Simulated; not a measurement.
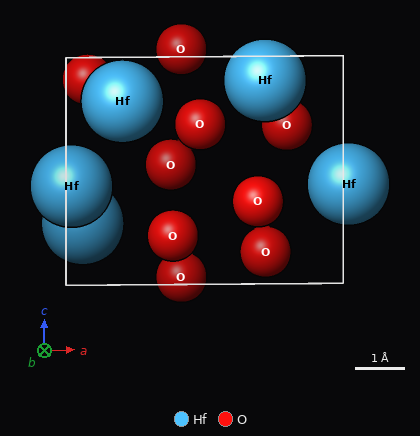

*The starting structure (spheres-only view of the cell of the calculation, along the b axis). An atom can appear more than once, as a periodic image.*

Run report: HfO₂, geometry relaxation (part 1 of 3)

The run: geometry relaxation of HfO₂ (disordered cell, 12 atoms in the cell). Method and program: DFT PBE, scalar-relativistic, plane waves, PAW, no spin polarisation.

It belongs to a series of runs on one base structure; here: atoms packed at random at 1.08 times the crystal's volume.

The input:
```yaml
crystal:
  lattice:
    - [5.804009, -0.390724, 0.058025]
    - [-0.390724, 5.22409, -0.345198]
    - [0.058025, -0.345198, 4.765163]
  atoms:
    - { symbol: Hf, position: [0.019663931, 0.3815182354, 0.4358131939] }
    - { symbol: Hf, position: [0.0600635658, 0.865149828, 0.2716808661] }
    - { symbol: Hf, position: [0.7183396489, 0.1817586157, 0.8938971468] }
    - { symbol: Hf, position: [0.2030927091, 0.1048281142, 0.8066811939] }
    - { symbol: O, position: [0.7974460771, 0.7756915491, 0.6976976614] }
    - { symbol: O, position: [0.4163006609, 0.8398846592, 0.0335985761] }
    - { symbol: O, position: [0.4843500286, 0.4269379367, 0.7032637899] }
    - { symbol: O, position: [0.0781747246, 0.5336699753, 0.9031378156] }
    - { symbol: O, position: [0.3856078595, 0.2976349767, 0.2152311875] }
    - { symbol: O, position: [0.7202208478, 0.6048461561, 0.1412546281] }
    - { symbol: O, position: [0.6928415896, 0.0872669258, 0.3629928978] }
    - { symbol: O, position: [0.3781404075, 0.7987019099, 0.5271346919] }
  symmetry: { detect: false }
basis:
  ecutwfc: 420
kpoints:
  mp_grid: { grid: [2, 2, 2], shift: [0.5, 0.5, 0.5] }
hamiltonian:
  xc: pbe
scf:
  occupations: { method: gaussian, width: 0.1 }
  lower_state_search: "off"
output:
  forces: true
  stress: true
  eigenvalues: true
relax:
  adjacent_minimum: "off"
  f_tol: 0.04
  max_steps: 70
  cell: { stress_tol: 0.3 }
```

Run as:
```bash
dft run input.yaml --threads 2 --pin off --max-ram 5120MiB --backend cpu --events-out ev --progress --plain --runs-dir out
```

What the program printed:
```
Engine: dft, x86_64-unknown-linux-gnu
Pseudopotentials: kind: paw
Pseudopotential: Hf, paw, valence charge 26, recommended cutoff 420 eV (normal), Hf.paw
Pseudopotential: O, paw, valence charge 6, recommended cutoff 420 eV (normal), O.paw
Functional definition: PBE
  parameter kappa = 0.804
  parameter beta = 0.06672455060314922
  exchange = pbe_x(kappa = kappa, mu = beta*pi^2/3)
  correlation = pbe_c(beta = beta)
Crystal: 12 atoms, lattice volume = 143.062 Å³
Basis set: ecut = 420 eV, 2783 PW (Γ), exchange–correlation on 80×72×64 points (8 copies of the dense FFT grid, shifted against one another)
Bands: 92, of which v1, the nominal top of the filled ones, is band 76 counted from 1 (75 counted from 0)
Symmetry: 1 space group operations
k-points: 4 of 8 (time reversal used)
Non-local potential: Hf, projectors of the file, l = 0: 3, l = 1: 2, l = 2: 2, l = 3: 3
Non-local potential: O, projectors of the file, l = 0: 2, l = 1: 2, l = 2: 1
PAW form: soft (Blöchl's): semilocal exchange-correlation on the pseudo side does not see the compensation charge
PAW one-centre angular grid: Hf, 590 points (default); XC on 64 Gauss nodes
PAW one-centre angular grid: O, 110 points (default); XC on 64 Gauss nodes
Initial density: superposition of atomic densities (neutral atoms: chi_scale 0, normalization atom), corrected by the library's trained network
Initial wavefunctions: pseudopotential atomic-orbital guess
Functional: x = pbe(κ = 0.804, μ = 0.2195149727645171), c = pbe(β = 0.06672455060314922)
SCF iter   1: F=—  HF=-67415.653098 eV  |F-HF|=—  |Δ(HF+E_count)|=         —  Δρ=1.70e-2  dr2=3.80e-1  ethr=1.77e-3  ⟨swp⟩=5.0  Hψ=1178  notcnv=0  defer=16
preconditioner: auto → Kerker (q_TF=auto, 2.756 Å⁻¹)  [metal: Δε(μ)=0.064 eV  Ē_g=15.810 eV  σ=0.100 eV  W_gap=0.34  n_scr=48 (ndim 8)  ℏωp=37.3 eV  f_vac=0.010  D(μ)=13.07/eV (n_scr^D=160)]
SCF iter   2: F=—  HF=-67415.623534 eV  |F-HF|=—  |Δ(HF+E_count)|=   2.96e-2  Δρ=6.41e-3  dr2=7.01e-2  ethr=2.50e-4  ⟨swp⟩=1.0  Hψ=424  notcnv=0  defer=16
SCF iter   3: F=—  HF=-67415.614399 eV  |F-HF|=—  |Δ(HF+E_count)|=   9.14e-3  Δρ=2.00e-3  dr2=1.12e-2  ethr=4.61e-5  ⟨swp⟩=1.5  Hψ=333  notcnv=0  defer=16
SCF iter   4: F=—  HF=-67415.612935 eV  |F-HF|=—  |Δ(HF+E_count)|=   1.46e-3  Δρ=7.46e-4  dr2=1.32e-3  ethr=7.35e-6  ⟨swp⟩=2.0  Hψ=528  notcnv=0  defer=16
SCF iter   5: F=—  HF=-67415.612607 eV  |F-HF|=—  |Δ(HF+E_count)|=   3.28e-4  Δρ=3.67e-4  dr2=3.69e-4  ethr=8.66e-7  ⟨swp⟩=2.5  Hψ=708  notcnv=0  defer=16
SCF iter   6: F=—  HF=-67415.612451 eV  |F-HF|=—  |Δ(HF+E_count)|=   1.56e-4  Δρ=1.92e-4  dr2=7.60e-5  ethr=2.42e-7  ⟨swp⟩=2.0  Hψ=626  notcnv=0  defer=16
SCF iter   7: F=—  HF=-67415.612389 eV  |F-HF|=—  |Δ(HF+E_count)|=   6.16e-5  Δρ=7.92e-5  dr2=1.37e-5  ethr=5.00e-8  ⟨swp⟩=2.0  Hψ=420  notcnv=0  defer=16
SCF iter   8: F=—  HF=-67415.612390 eV  |F-HF|=—  |Δ(HF+E_count)|=   3.32e-7  Δρ=3.96e-5  dr2=2.68e-6  ethr=9.04e-9  ⟨swp⟩=2.0  Hψ=528  notcnv=0  defer=16
SCF iter   9: F=—  HF=-67415.612389 eV  |F-HF|=—  |Δ(HF+E_count)|=   2.83e-7  Δρ=1.59e-5  dr2=5.55e-7  ethr=1.76e-9  ⟨swp⟩=2.0  Hψ=621  notcnv=0  defer=16
SCF iter  10: F=—  HF=-67415.612389 eV  |F-HF|=—  |Δ(HF+E_count)|=   3.61e-7  Δρ=9.50e-6  dr2=1.61e-7  ethr=3.65e-10  ⟨swp⟩=2.0  Hψ=633  notcnv=0  defer=16
SCF iter  11: F=-67415.612389 eV  HF=-67415.612389 eV  |F-HF|=1.34e-8  |Δ(HF+E_count)|=   4.58e-8  Δρ=4.28e-6  dr2=4.47e-8  ethr=6.58e-11  ⟨swp⟩=10.2  Hψ=1694  notcnv=0
SCF 1 converged in 11 iterations: F = -67415.612389 eV  dr2 = 4.47e-8
  greatest PAW one-centre occupation: 0.999 electrons in one spin orbital (limit 2), on the Hf atom at site 2 (counted from 0), in its partial waves of l = 3
relax step   1: F+E_penalty+E_count = -67415.61238880 eV  Δ(F+E_penalty+E_count) = +0.000e0 eV  max|allowed force component| = 6.625e0 eV/Å  Δτ_max = 0.0000 Å  P = -8.839 GPa  Ω = 143.062 Å³  (11 SCF iters, dr2 threshold 1.00e-7 eV, accepted)
Crystal: 12 atoms, lattice volume = 141.601 Å³
Basis set: ecut = 420 eV, 2741 PW (Γ), exchange–correlation on 80×72×64 points (8 copies of the dense FFT grid, shifted against one another)
Initial density: handed on by an earlier stage of this run
Initial wavefunctions: those handed on with the density
SCF iter   1: F=—  HF=-67427.603172 eV  |F-HF|=—  |Δ(HF+E_count)|=         —  Δρ=9.78e-2  dr2=2.69e1  ethr=3.10e-3  ⟨swp⟩=5.8  Hψ=1276  notcnv=0  defer=14
preconditioner: auto → Resta (q_TF=auto, 2.761 Å⁻¹)  ε∞=6.1  [insulator: Δε(μ)=0.923 eV  Ē_g=16.649 eV  σ=0.100 eV  W_gap=1.00  n_scr=50 (ndim 8)  ℏωp=37.4 eV  f_vac=0.022  D(μ)=0.00/eV (n_scr^D=0)  ε∞_Penn≈6.1]
SCF iter   2: F=—  HF=-67425.078994 eV  |F-HF|=—  |Δ(HF+E_count)|=    2.52e0  Δρ=9.81e-2  dr2=1.56e1  ethr=3.10e-3  ⟨swp⟩=3.0  Hψ=689  notcnv=0  defer=46
preconditioner: auto → LDOS  [insulator: Δε(μ)=0.121 eV  Ē_g=16.573 eV  σ=0.100 eV  W_gap=0.61  n_scr=50 (ndim 8)  ℏωp=37.4 eV  f_vac=0.029  D(μ)=8.50/eV (n_scr^D=84)  ε∞_Penn≈6.1  β→1.0]
SCF iter   3: F=—  HF=-67423.356580 eV  |F-HF|=—  |Δ(HF+E_count)|=    1.72e0  Δρ=1.89e-2  dr2=3.73e-1  ethr=3.10e-3  ⟨swp⟩=3.0  Hψ=616  notcnv=0  defer=42
SCF iter   4: F=—  HF=-67423.308047 eV  |F-HF|=—  |Δ(HF+E_count)|=   4.85e-2  Δρ=7.67e-3  dr2=1.19e-1  ethr=2.46e-4  ⟨swp⟩=2.0  Hψ=635  notcnv=0  defer=42
SCF iter   5: F=—  HF=-67423.303419 eV  |F-HF|=—  |Δ(HF+E_count)|=   4.63e-3  Δρ=4.00e-3  dr2=2.12e-2  ethr=7.81e-5  ⟨swp⟩=2.0  Hψ=552  notcnv=0  defer=42
SCF iter   6: F=—  HF=-67423.301636 eV  |F-HF|=—  |Δ(HF+E_count)|=   1.78e-3  Δρ=3.41e-3  dr2=1.81e-2  ethr=1.40e-5  ⟨swp⟩=2.0  Hψ=528  notcnv=0  defer=42
SCF iter   7: F=—  HF=-67423.300935 eV  |F-HF|=—  |Δ(HF+E_count)|=   7.01e-4  Δρ=1.86e-3  dr2=5.52e-3  ethr=1.19e-5  ⟨swp⟩=1.0  Hψ=326  notcnv=0  defer=42
SCF iter   8: F=—  HF=-67423.300635 eV  |F-HF|=—  |Δ(HF+E_count)|=   3.00e-4  Δρ=1.20e-3  dr2=2.26e-3  ethr=3.63e-6  ⟨swp⟩=2.0  Hψ=330  notcnv=0  defer=42
SCF iter   9: F=—  HF=-67423.300521 eV  |F-HF|=—  |Δ(HF+E_count)|=   1.14e-4  Δρ=8.30e-4  dr2=1.18e-3  ethr=1.49e-6  ⟨swp⟩=2.0  Hψ=397  notcnv=0  defer=42
SCF iter  10: F=—  HF=-67423.300470 eV  |F-HF|=—  |Δ(HF+E_count)|=   5.05e-5  Δρ=2.48e-4  dr2=8.95e-5  ethr=7.77e-7  ⟨swp⟩=1.0  Hψ=368  notcnv=0  defer=42
SCF iter  11: F=—  HF=-67423.300469 eV  |F-HF|=—  |Δ(HF+E_count)|=   1.00e-6  Δρ=1.08e-4  dr2=1.73e-5  ethr=5.89e-8  ⟨swp⟩=2.0  Hψ=535  notcnv=0  defer=42
SCF iter  12: F=—  HF=-67423.300469 eV  |F-HF|=—  |Δ(HF+E_count)|=   6.04e-7  Δρ=5.28e-5  dr2=5.01e-6  ethr=1.14e-8  ⟨swp⟩=2.0  Hψ=474  notcnv=0  defer=42
SCF iter  13: F=-67423.300467 eV  HF=-67423.300468 eV  |F-HF|=9.14e-7  |Δ(HF+E_count)|=   4.57e-7  Δρ=2.72e-5  dr2=1.15e-6  ethr=7.89e-10  ⟨swp⟩=10.5  Hψ=2197  notcnv=0
SCF 2 converged in 13 iterations: F = -67423.300467 eV  dr2 = 1.15e-6
relax step   2: F+E_penalty+E_count = -67423.30046747 eV  Δ(F+E_penalty+E_count) = -7.688e0 eV  max|allowed force component| = 4.472e0 eV/Å  Δτ_max = 0.1949 Å  P = -5.094 GPa  Ω = 141.601 Å³  energy of the carried Pulay correction = +6.734e-3 eV  (13 SCF iters, dr2 threshold 1.20e-6 eV, accepted)
[... from here on the SCF iterations and repeated set-up lines of each step are left out, up to the last step ...]
SCF 3 converged in 12 iterations: F = -67429.189276 eV  dr2 = 4.43e-7
relax step   3: F+E_penalty+E_count = -67429.18927584 eV  Δ(F+E_penalty+E_count) = -5.889e0 eV  max|allowed force component| = 3.668e0 eV/Å  Δτ_max = 0.1957 Å  P = +9.887 GPa  Ω = 137.471 Å³  energy of the carried Pulay correction = +2.615e-2 eV  (12 SCF iters, dr2 threshold 1.20e-6 eV, accepted)
SCF 4 converged in 10 iterations: F = -67434.242487 eV  dr2 = 4.39e-7
relax step   4: F+E_penalty+E_count = -67434.24248692 eV  Δ(F+E_penalty+E_count) = -5.053e0 eV  max|allowed force component| = 2.448e0 eV/Å  Δτ_max = 0.1959 Å  P = +12.055 GPa  Ω = 142.452 Å³  energy of the carried Pulay correction = +2.800e-3 eV  (10 SCF iters, dr2 threshold 1.20e-6 eV, accepted)
SCF 5 converged in 10 iterations: F = -67437.820947 eV  dr2 = 6.17e-7
relax step   5: F+E_penalty+E_count = -67437.82094689 eV  Δ(F+E_penalty+E_count) = -3.578e0 eV  max|allowed force component| = 1.553e0 eV/Å  Δτ_max = 0.1905 Å  P = +7.699 GPa  Ω = 151.133 Å³  energy of the carried Pulay correction = -3.599e-2 eV  (10 SCF iters, dr2 threshold 1.20e-6 eV, accepted)
SCF 6 converged in 10 iterations: F = -67440.348647 eV  dr2 = 2.69e-7
relax step   6: F+E_penalty+E_count = -67440.34864708 eV  Δ(F+E_penalty+E_count) = -2.528e0 eV  max|allowed force component| = 1.763e0 eV/Å  Δτ_max = 0.1955 Å  P = +3.549 GPa  Ω = 159.335 Å³  energy of the carried Pulay correction = -7.060e-2 eV  (10 SCF iters, dr2 threshold 1.20e-6 eV, accepted)
SCF 7 converged in 9 iterations: F = -67442.105305 eV  dr2 = 7.05e-7
relax step   7: F+E_penalty+E_count = -67442.10530473 eV  Δ(F+E_penalty+E_count) = -1.757e0 eV  max|allowed force component| = 1.502e0 eV/Å  Δτ_max = 0.2000 Å  P = +0.006 GPa  Ω = 161.495 Å³  energy of the carried Pulay correction = -7.941e-2 eV  (9 SCF iters, dr2 threshold 1.20e-6 eV, accepted)
SCF 8 converged in 9 iterations: F = -67443.050725 eV  dr2 = 4.52e-7
relax step   8: F+E_penalty+E_count = -67443.05072517 eV  Δ(F+E_penalty+E_count) = -9.454e-1 eV  max|allowed force component| = 1.757e0 eV/Å  Δτ_max = 0.2000 Å  P = -0.096 GPa  Ω = 158.652 Å³  energy of the carried Pulay correction = -6.779e-2 eV  (9 SCF iters, dr2 threshold 1.20e-6 eV, accepted)
SCF 9 converged in 9 iterations: F = -67443.905007 eV  dr2 = 3.69e-7
relax step   9: F+E_penalty+E_count = -67443.90500695 eV  Δ(F+E_penalty+E_count) = -8.543e-1 eV  max|allowed force component| = 1.258e0 eV/Å  Δτ_max = 0.1932 Å  P = -0.498 GPa  Ω = 156.953 Å³  energy of the carried Pulay correction = -6.074e-2 eV  (9 SCF iters, dr2 threshold 1.20e-6 eV, accepted)
SCF 10 converged in 8 iterations: F = -67444.526781 eV  dr2 = 7.85e-7
relax step  10: F+E_penalty+E_count = -67444.52678135 eV  Δ(F+E_penalty+E_count) = -6.218e-1 eV  max|allowed force component| = 2.943e-1 eV/Å  Δτ_max = 0.2000 Å  P = +1.225 GPa  Ω = 155.855 Å³  energy of the carried Pulay correction = -5.615e-2 eV  (8 SCF iters, dr2 threshold 1.20e-6 eV, accepted)
SCF 11 converged in 8 iterations: F = -67444.562561 eV  dr2 = 3.13e-7
relax step  11: F+E_penalty+E_count = -67444.56256076 eV  Δ(F+E_penalty+E_count) = -3.578e-2 eV  max|allowed force component| = 1.191e-1 eV/Å  Δτ_max = 0.1167 Å  P = +0.218 GPa  Ω = 158.249 Å³  energy of the carried Pulay correction = -6.613e-2 eV  (8 SCF iters, dr2 threshold 1.20e-6 eV, accepted)
SCF 12 converged in 5 iterations: F = -67444.565573 eV  dr2 = 7.96e-7
relax step  12: F+E_penalty+E_count = -67444.56557293 eV  Δ(F+E_penalty+E_count) = -3.012e-3 eV  max|allowed force component| = 1.325e-2 eV/Å  Δτ_max = 0.0174 Å  P = +0.059 GPa  Ω = 158.181 Å³  energy of the carried Pulay correction = -6.585e-2 eV  (5 SCF iters, dr2 threshold 8.87e-7 eV, accepted)
SCF 13 converged in 8 iterations: F = -67445.235393 eV  dr2 = 3.05e-9
relax step  13: F+E_penalty+E_count = -67445.23539252 eV  Δ(F+E_penalty+E_count) = -6.698e-1 eV  max|allowed force component| = 2.567e-2 eV/Å  Δτ_max = 0.0000 Å  P = +4.580 GPa  Ω = 158.181 Å³  stress off target by 1.12e1 GPa  SCF on the basis re-selected at this cell (its energy is not comparable with the rows above)  (8 SCF iters)
SCF 14 converged in 8 iterations: F = -67445.490961 eV  dr2 = 3.97e-7
relax step  14: F+E_penalty+E_count = -67445.49096133 eV  Δ(F+E_penalty+E_count) = -2.556e-1 eV  max|allowed force component| = 2.367e-1 eV/Å  Δτ_max = 0.0737 Å  P = +1.647 GPa  Ω = 161.677 Å³  energy of the carried Pulay correction = -1.646e-2 eV  (8 SCF iters, dr2 threshold 1.20e-6 eV, accepted)
SCF 15 converged in 8 iterations: F = -67445.513872 eV  dr2 = 8.62e-7
relax step  15: F+E_penalty+E_count = -67445.51387180 eV  Δ(F+E_penalty+E_count) = -2.291e-2 eV  max|allowed force component| = 1.412e-1 eV/Å  Δτ_max = 0.0953 Å  P = -0.161 GPa  Ω = 164.037 Å³  energy of the carried Pulay correction = -2.911e-2 eV  (8 SCF iters, dr2 threshold 1.20e-6 eV, accepted)
SCF 16 converged in 7 iterations: F = -67445.529016 eV  dr2 = 6.38e-7
relax step  16: F+E_penalty+E_count = -67445.52901560 eV  Δ(F+E_penalty+E_count) = -1.514e-2 eV  max|allowed force component| = 2.807e-2 eV/Å  Δτ_max = 0.0417 Å  P = +0.106 GPa  Ω = 163.970 Å³  energy of the carried Pulay correction = -2.876e-2 eV  (7 SCF iters, dr2 threshold 1.20e-6 eV, accepted)
SCF 17 converged in 6 iterations: F = -67445.587077 eV  dr2 = 3.73e-9
relax step  17: F+E_penalty+E_count = -67445.58707708 eV  Δ(F+E_penalty+E_count) = -5.806e-2 eV  max|allowed force component| = 3.115e-2 eV/Å  Δτ_max = 0.0000 Å  P = +0.367 GPa  Ω = 163.970 Å³  stress off target by 1.14e0 GPa  SCF on the basis re-selected at this cell (its energy is not comparable with the rows above)  (6 SCF iters)
SCF 18 converged in 6 iterations: F = -67445.592087 eV  dr2 = 2.34e-7
relax step  18: F+E_penalty+E_count = -67445.59208670 eV  Δ(F+E_penalty+E_count) = -5.010e-3 eV  max|allowed force component| = 1.171e-2 eV/Å  Δτ_max = 0.0163 Å  P = -0.003 GPa  Ω = 164.180 Å³  energy of the carried Pulay correction = -8.160e-4 eV  (6 SCF iters, dr2 threshold 1.20e-6 eV, accepted)
Basis set: ecut = 420 eV, 3209 PW (Γ), exchange–correlation on 80×72×90 points (8 copies of the dense FFT grid, shifted against one another)
iter 1 solved again at ethr=5.40e-8 eV; its pass at ethr=3.10e-3 eV (dr2=8.21e-5 eV) is discarded
SCF iter   1: F=—  HF=-67445.592318 eV  |F-HF|=—  |Δ(HF+E_count)|=         —  Δρ=9.88e-5  dr2=1.37e-6  ethr=5.40e-8  ⟨swp⟩=4.0  Hψ=2255  notcnv=0
preconditioner: auto → Resta (q_TF=auto, 2.693 Å⁻¹)  ε∞=4.8  [insulator: Δε(μ)=4.894 eV  Ē_g=17.875 eV  σ=0.100 eV  W_gap=1.00  n_scr=56 (ndim 8)  ℏωp=34.8 eV  f_vac=0.195  D(μ)=0.00/eV (n_scr^D=0)  ε∞_Penn≈4.8]
SCF iter   2: F=—  HF=-67445.592470 eV  |F-HF|=—  |Δ(HF+E_count)|=   1.52e-4  Δρ=5.10e-5  dr2=3.82e-7  ethr=9.02e-10  ⟨swp⟩=2.0  Hψ=639  notcnv=0
SCF iter   3: F=—  HF=-67445.592524 eV  |F-HF|=—  |Δ(HF+E_count)|=   5.43e-5  Δρ=7.94e-6  dr2=8.24e-8  ethr=2.51e-10  ⟨swp⟩=2.0  Hψ=608  notcnv=0
SCF iter   4: F=—  HF=-67445.592524 eV  |F-HF|=—  |Δ(HF+E_count)|=   5.24e-8  Δρ=1.97e-6  dr2=9.31e-9  ethr=5.42e-11  ⟨swp⟩=2.0  Hψ=596  notcnv=0
SCF iter   5: F=-67445.592524 eV  HF=-67445.592524 eV  |F-HF|=8.15e-10  |Δ(HF+E_count)|=   4.49e-8  Δρ=9.39e-7  dr2=1.57e-9  ethr=2.84e-12  ⟨swp⟩=5.8  Hψ=1424  notcnv=0
SCF 19 converged in 5 iterations: F = -67445.592524 eV  dr2 = 1.57e-9
relax step  19: F+E_penalty+E_count = -67445.59252441 eV  Δ(F+E_penalty+E_count) = -4.377e-4 eV  max|allowed force component| = 1.228e-2 eV/Å  Δτ_max = 0.0000 Å  P = +0.004 GPa  Ω = 164.180 Å³  stress off target by 1.33e-1 GPa  SCF on the basis re-selected at this cell (its energy is not comparable with the rows above)  (5 SCF iters)
```

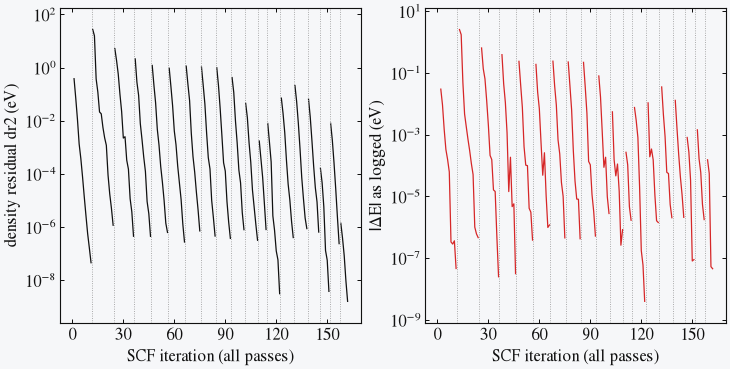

*Convergence of the self-consistent field: density residual dr2 and size of the energy change against the SCF iteration. The dotted lines part the SCF passes of the relaxation: geometry steps, rejected trials and re-solves on a re-selected basis.*

The 19 passes take 5 to 13 iterations each, 162 in all.

Cost: the PBE cell relaxation behind this (12 atoms in its input) took 3 min of wall time on 2 threads of Intel Xeon at 2.5 GHz (Skylake/Cascade Lake), with a peak memory of 0.5 GiB. The host was shared, and the program was a development build.
